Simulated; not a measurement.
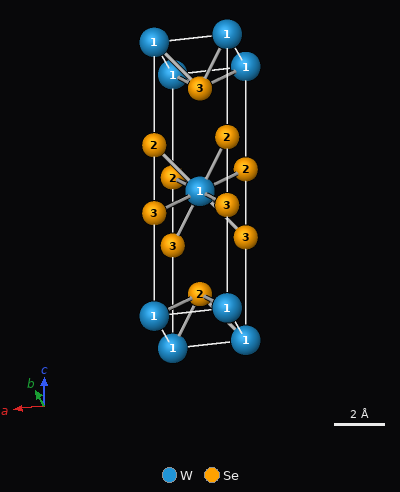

*The structure as given in the input (ball-and-stick view of the cell 2 times as large as that of the calculation, set on its symmetry axes, seen at an oblique angle; atoms are numbered from 1 in the order of the input).*

# Run report: WSe2, single-point calculation

- system: WSe2 (3 atoms in the cell)
- method: DFT, r2SCAN+rVV10, plane waves, PAW, no spin polarisation

The structure was built on a prototype by a generator. The geometry comes from this level: r2scan-rvv10. Figures and captions count atoms from 1; the log counts them from 0 in places.

### The input
```yaml
crystal:
  lattice:
    - [-1.5340037857, 1.5340037857, 6.2194877203]
    - [1.5340037857, -1.5340037857, 6.2194877203]
    - [1.5340037857, 1.5340037857, -6.2194877203]
  atoms:
    - { symbol: W, position: [0.0, 0.0, 0.0] }
    - { symbol: Se, position: [0.624249061, 0.624249061, 0.0] }
    - { symbol: Se, position: [0.375750939, 0.375750939, 0.0] }
kpoints:
  mp_grid: { grid: [12, 12, 12] }
  band_path:
    path:
      - [0.0, 0.0, 0.0]
      - [0.0, 0.0, 0.5]
      - [0.25, 0.25, 0.25]
      - [0.0, 0.5, 0.0]
      - [0.5, 0.5, -0.5]
      - [0.265208404, 0.734791596, -0.265208404]
      - [-0.265208404, 0.265208404, 0.265208404]
      - [-0.0304168081, 0.0304168081, 0.5]
      - [0.5, 0.5, -0.0304168081]
    npoints: 1
hamiltonian:
  xc: r2scan
  dispersion: rvv10
scf:
  occupations: { method: fermi_dirac, width: 0.03 }
  n_extra_bands: 4
output:
  forces: true
  stress: true
  eigenvalues: true
```

Launch command:
```bash
dft run input.yaml --threads 2 --pin off --max-ram 2211MiB --backend cpu --events-out ev --progress --plain --runs-dir out
```

### Output
```
basis.fft_grid_basis auto: the FFT boxes are laid along the combinations [[1, 0, 1], [0, 1, 1], [0, 0, 1]] of the cell's own vectors, 3.068, 3.068 and 6.587 Å long. The dense box has 27×27×54 points. Along the cell's own vectors, as sized, it would have 54×54×54, 4.00 times as many. Of the 16 symmetry operations that the crystal satisfies within crystal.symmetry.tolerance (time reversal apart; of a slab, those that keep its plane) the dense box along the cell's own vectors carries 16, and the one as laid loses 12 of those. basis.fft_grid_basis: typed keeps the cell's own vectors: state it where this run's energies or levels are differenced outside the engine with another run's, or held beside a run that keeps those vectors.
scf.n_extra_bands = 4 over 23 filled bands (N_el = 46.0): the run solves 27 bands
Engine: dft, aarch64-unknown-linux-gnu
Pseudopotentials: kind: paw
Pseudopotential: W, paw, valence charge 14, recommended cutoff 500 eV (meta_gga), W.paw
Pseudopotential: Se, paw, valence charge 16, recommended cutoff 500 eV (meta_gga), Se.paw
Functional definition: r2SCAN+rVV10
  parameter k0 = 0.174
  parameter k1 = 0.065
  parameter a1 = 4.9479
  exchange = r2scan_x(k0 = k0, k1 = k1, a1 = a1)
  correlation = r2scan_c + rvv10(11.95, 0.0093)
Crystal: 3 atoms, lattice volume = 58.542 Å³
Basis set: ecut = 500 eV, 1483 PW (Γ), FFT grids on a1+a3, a2+a3, a3, exchange–correlation on 108×108×216 points (64 copies of the dense FFT grid, shifted against one another)
Bands: 27, of which v1, the nominal top of the filled ones, is band 23 counted from 1 (22 counted from 0)
Symmetry: 16 space group operations
Space group: I4/mmm (ITA 139), of the structure as read, at distance tolerance 3.9e-5 Å
k-points: 163 of 1728
Non-local potential: W, projectors of the file, l = 0: 3, l = 1: 2, l = 2: 2, l = 3: 1
Non-local potential: Se, projectors of the file, l = 0: 2, l = 1: 2, l = 2: 3, l = 3: 1
PAW form: soft (Blöchl's): semilocal exchange-correlation on the pseudo side does not see the compensation charge
rVV10 density: all electrons in the spheres
PAW frozen core: W, regenerated for the run's functional (the file was generated under x = pbe(κ = 0.804, μ = 0.2195149727645171), c = pbe(β = 0.06672455060314922))
PAW frozen core: Se, regenerated for the run's functional (the file was generated under x = pbe(κ = 0.804, μ = 0.2195149727645171), c = pbe(β = 0.06672455060314922))
PAW one-centre angular grid: W, 590 points (default); XC on 160 Gauss nodes
PAW one-centre angular grid: Se, 590 points (default); XC on 160 Gauss nodes
Initial density: superposition of atomic densities (neutral atoms: chi_scale 0, normalization atom), corrected by the library's trained network
Initial wavefunctions: pseudopotential atomic-orbital guess
Functional: x = r2scan, c = r2scan + rvv10(b = 11.95, C = 0.0093); τ floored in thin density (d = 2e-4 eV/Å³)
SCF iter   1: F=—  HF=-21348.652232 eV  |F-HF|=—  |Δ(HF+E_count)|=         —  Δρ=7.32e-3  dr2=6.94e-2  dr2_τ=3.25e-2  ethr=1.77e-3  ⟨swp⟩=6.1  Hψ=18365  notcnv=0
preconditioner: auto → LDOS  [metal: Δε(μ)=0.011 eV  Ē_g=8.784 eV  σ=0.030 eV  W_gap=0.09  n_scr=20 (ndim 8)  ℏωp=20.6 eV  f_vac=0.040  D(μ)=0.34/eV (n_scr^D=2)  β→1.0]
SCF iter   2: F=—  HF=-21348.752597 eV  |F-HF|=—  |Δ(HF+E_count)|=   1.00e-1  Δρ=1.25e-2  dr2=3.17e-1  dr2_τ=1.88e-2  ethr=1.51e-4  ⟨swp⟩=3.2  Hψ=10633  notcnv=0
SCF iter   3: F=—  HF=-21348.706207 eV  |F-HF|=—  |Δ(HF+E_count)|=   4.64e-2  Δρ=2.63e-3  dr2=1.37e-2  dr2_τ=4.90e-4  ethr=1.51e-4  ⟨swp⟩=3.8  Hψ=8462  notcnv=0
SCF iter   4: F=—  HF=-21348.704408 eV  |F-HF|=—  |Δ(HF+E_count)|=   1.80e-3  Δρ=7.29e-4  dr2=5.96e-4  dr2_τ=1.65e-5  ethr=2.99e-5  ⟨swp⟩=2.0  Hψ=6349  notcnv=0
SCF iter   5: F=—  HF=-21348.704339 eV  |F-HF|=—  |Δ(HF+E_count)|=   6.90e-5  Δρ=1.37e-4  dr2=3.06e-5  dr2_τ=6.94e-7  ethr=1.29e-6  ⟨swp⟩=2.0  Hψ=5877  notcnv=0
SCF iter   6: F=—  HF=-21348.704335 eV  |F-HF|=—  |Δ(HF+E_count)|=   3.74e-6  Δρ=3.05e-5  dr2=1.04e-6  dr2_τ=3.03e-8  ethr=6.64e-8  ⟨swp⟩=2.0  Hψ=5649  notcnv=0
SCF iter   7: F=-21348.704335 eV  HF=-21348.704335 eV  |F-HF|=3.73e-8  |Δ(HF+E_count)|=   4.31e-8  Δρ=9.06e-6  dr2=3.27e-8  dr2_τ=2.97e-9  ethr=2.17e-10  ⟨swp⟩=3.6  Hψ=18545  notcnv=0
SCF 1 converged in 7 iterations: F = -21348.704335 eV  dr2 = 3.27e-8
  greatest PAW one-centre occupation: 1.000 electrons in one spin orbital (limit 2), on the Se atom at site 2 (counted from 0), in its partial waves of l = 2
NSCF: frozen V_eff on 9 k-points
SCF converged after 7 iterations
Free energy (F): -21348.704335 eV
Harris-Foulkes:  -21348.704335 eV  (|F-HF|=3.73e-8)
Internal energy: -21348.703333 eV  (E = F + TS)
E sigma→0 (E₀):  -21348.703834 eV
Entropy (-TS):   -0.001002 eV (-0.334 meV/atom)
Fermi energy:    13.661482 eV
--- Per-component energies (eV) ---
  E_band       = -854.128351
  E_kinetic    = 690.521241
  E_local      = -5637.750283  (includes V_loc(G=0)·N_el)
  E_nonlocal   = -1186.893121
  E_hartree    = 2724.899903
  E_xc         = -441.013631
  E_vxc        = -471.871258  (∫ρ·V_xc dr)
  E_paw        = -12444.448684  (= ΣΔE_a)
  E_vpaw       = 278.166755  (= ΣTr[D̂ρ^β])
  E_aug_tail   = -0.000445  (compensation charges beyond the density's cutoff)
  E_vtau       = 23.904677  (kinetic-family band-sum trace: ∫τ·v_τ [+ j·A + Jᵃ·Aᵃ] dr)
  E_ewald      = -5049.900824
  E_core_change = -4.117489  (= ΣΔE_core)
  E_smearing   = -0.001002  (= −TS)
  E_closure    = 0.000000  (closes the sum)
  Σ components = -21348.704335   (vs F -21348.704335, Δ=0.00e0)
--- Forces (eV/Å), atoms counted from 1 ---
  atom   1  W      0.00000000     0.00000000     0.00000000
  atom   2  Se     0.00000000     0.00000000    -0.02095253
  atom   3  Se    -0.00000000    -0.00000000     0.02095253
  max |Σ_I F_I| component: 6.94e-18 eV/Å
--- Stress (GPa, compression-positive) ---
        0.009050       0.000000       0.000000
        0.000000       0.009050      -0.000000
        0.000000       0.000000      -0.148754
  P = ⅓ Tr σ = -0.0436 GPa (-0.436 kbar)
--- Band table (eV; the first three rows and the last of 163) ---
  k-point 0: bands = ["-62.7233", "-35.3885", "-35.3883", "-35.3798", "-35.3795", "-35.3368", "-35.3368", "-35.3349", "-35.3349", "-35.3226", "-35.3171", "-26.2791", "-26.2293", "-26.2293", "-2.9303", "-0.9789", "5.8455", "9.8518", "11.2920", "11.2920", "12.6536", "13.0118", "13.3975", "13.3975", "15.0771", "18.1088", "18.1088"]
  k-point 1: bands = ["-62.7213", "-35.3874", "-35.3872", "-35.3802", "-35.3799", "-35.3370", "-35.3368", "-35.3351", "-35.3351", "-35.3222", "-35.3167", "-26.2728", "-26.2529", "-26.2493", "-2.7197", "-0.8896", "6.1000", "9.7765", "10.8007", "11.2534", "11.8351", "12.6802", "13.2919", "13.4532", "15.4307", "17.2707", "17.8357"]
  k-point 2: bands = ["-62.7156", "-35.3843", "-35.3841", "-35.3814", "-35.3811", "-35.3377", "-35.3369", "-35.3357", "-35.3356", "-35.3211", "-35.3155", "-26.3143", "-26.3039", "-26.2560", "-2.1386", "-0.6134", "6.8033", "9.5453", "9.7164", "9.9164", "11.3450", "12.1748", "13.2217", "13.6939", "15.6676", "16.4979", "17.3705"]
  k-point 162: bands = ["-62.7233", "-35.3885", "-35.3883", "-35.3797", "-35.3795", "-35.3371", "-35.3371", "-35.3346", "-35.3346", "-35.3225", "-35.3172", "-26.2792", "-26.2293", "-26.2293", "-2.7096", "-1.3946", "7.0438", "9.8487", "10.0426", "11.3905", "11.3905", "13.1650", "13.1650", "13.7119", "15.0773", "18.4883", "18.4883"]
```

### File bands.tsv
```
# k_distance	band_0	band_1	band_2	band_3	band_4	band_5	band_6	band_7	band_8	band_9	band_10	band_11	band_12	band_13	band_14	band_15	band_16	band_17	band_18	band_19	band_20	band_21	band_22	band_23	band_24	band_25	band_26
# fermi_ev = 13.661482
# lock_threshold_ev = 1e-6
# [0, 0, 0] at k_distance = 0.000000
# [0, 0, 0.5] at k_distance = 1.448133
# [0.25, 0.25, 0.25] at k_distance = 1.700693
# [0, 0.5, 0] at k_distance = 2.724678
# [0.5, 0.5, -0.5] at k_distance = 3.779349
# [0.265208404, 0.734791596, -0.265208404] at k_distance = 4.741041
# [-0.265208404, 0.265208404, 0.265208404] at k_distance = 5.261299
# [-0.0304168081, 0.0304168081, 0.5] at k_distance = 6.222991
# [0.5, 0.5, -0.0304168081] at k_distance = 6.743249
# levels_relative_to = fermi_ev
# free_energy_ev = -21348.704335
# largest_residual_norms_ev = 6.463e-4 4.912e-4 4.191e-4 4.079e-4 4.542e-4 3.440e-4 3.488e-4 3.761e-4 3.658e-4 3.434e-4 6.328e-4 3.233e-4 2.738e-4 3.504e-4 1.050e-3 1.184e-3 1.090e-3 1.229e-3 1.529e-3 1.303e-3 1.485e-3 1.387e-3 1.513e-3 1.133e-3 1.779e-3 1.268e-3 3.114e-3
0.000000	-76.384812	-49.049964	-49.049797	-49.041241	-49.040970	-48.998298	-48.998298	-48.996352	-48.996352	-48.984121	-48.978566	-39.940574	-39.890741	-39.890741	-16.591801	-14.640386	-7.815994	-3.809632	-2.369511	-2.369511	-1.007857	-0.649708	-0.264017	-0.264017	1.415595	4.447273	4.447273
1.448133	-76.354026	-49.048395	-49.046929	-49.033073	-49.032975	-49.002250	-49.001822	-48.999175	-48.998746	-48.978065	-48.972490	-40.185323	-40.185304	-39.852854	-13.719008	-12.095843	-6.775054	-6.586639	-5.531277	-5.227029	-4.988001	-1.140973	-0.300008	2.343513	3.454600	3.467093	4.203855
1.700693	-76.354027	-49.048395	-49.046929	-49.033074	-49.032975	-49.002051	-49.002051	-48.998946	-48.998946	-48.978065	-48.972490	-40.185318	-40.185318	-39.852851	-13.718995	-12.095890	-6.690710	-6.690710	-5.370397	-5.370397	-4.984644	-1.255735	-0.116555	2.766137	2.766137	3.454599	3.709646
2.724678	-76.369272	-49.044736	-49.044001	-49.042024	-49.041790	-49.000540	-48.999869	-48.997562	-48.995879	-48.980645	-48.975097	-40.241092	-39.893257	-39.858572	-14.316815	-13.996641	-8.381726	-5.955453	-4.178612	-3.208686	-2.838403	-2.349455	0.434064	1.149461	2.798760	3.476700	4.304656
3.779349	-76.384819	-49.050028	-49.049733	-49.041192	-49.041020	-48.998579	-48.998579	-48.996071	-48.996071	-48.983986	-48.978701	-39.940645	-39.890770	-39.890770	-16.371084	-15.056037	-6.617723	-3.812827	-3.618871	-2.270967	-2.270967	-0.496469	-0.496469	0.050375	1.415832	4.826769	4.826769
4.741041	-76.369413	-49.044702	-49.043976	-49.042097	-49.041856	-49.000534	-48.999823	-48.997584	-48.995869	-48.980674	-48.975138	-40.237983	-39.893699	-39.858863	-14.324387	-14.029986	-8.361440	-5.898173	-4.214258	-2.953285	-2.826002	-2.561411	0.322937	1.281440	2.880121	3.219539	4.244983
5.261299	-76.369413	-49.044702	-49.043976	-49.042097	-49.041856	-49.000534	-48.999823	-48.997584	-48.995869	-48.980674	-48.975138	-40.237983	-39.893699	-39.858863	-14.324387	-14.029986	-8.361440	-5.898173	-4.214258	-2.953285	-2.826002	-2.561411	0.322937	1.281440	2.880121	3.219539	4.244983
6.222991	-76.354305	-49.048316	-49.046890	-49.033231	-49.033129	-49.002215	-49.001749	-48.999157	-48.998721	-48.978118	-48.972544	-40.183156	-40.182684	-39.853596	-13.728997	-12.157514	-6.674023	-6.560485	-5.515425	-5.367004	-4.893883	-1.058994	-0.449126	2.411745	3.226723	3.476727	4.348464
6.743249	-76.354305	-49.048316	-49.046890	-49.033231	-49.033129	-49.002215	-49.001749	-48.999157	-48.998721	-48.978118	-48.972544	-40.183156	-40.182684	-39.853596	-13.728997	-12.157514	-6.674023	-6.560485	-5.515425	-5.367004	-4.893883	-1.058994	-0.449126	2.411745	3.226723	3.476727	4.348464
```

### Key numbers

```json
{"quantity": "outcome", "value": "converged"}
{"quantity": "space group (tolerance 0.01 Å)", "value": "I4/mmm (139)"}
{"quantity": "electrons treated", "value": "46"}
{"quantity": "free energy", "value": "−21348.7043 eV"}
{"quantity": "Fermi energy", "value": "13.661 eV"}
{"quantity": "band gap", "value": "none (metallic)"}
{"quantity": "pressure", "value": "−0.04 GPa"}
{"quantity": "largest force (length of the vector)", "value": "0.021 eV/Å"}
{"quantity": "hardware", "value": "2 threads of Arm Neoverse V2, 24 GiB of memory available, shared host"}
{"quantity": "wall time", "value": "22 s (CPU time 44 s)"}
{"quantity": "peak memory", "value": "0.7 GiB"}
```

### Notes

Spin–orbit coupling is left out, which matters for W.
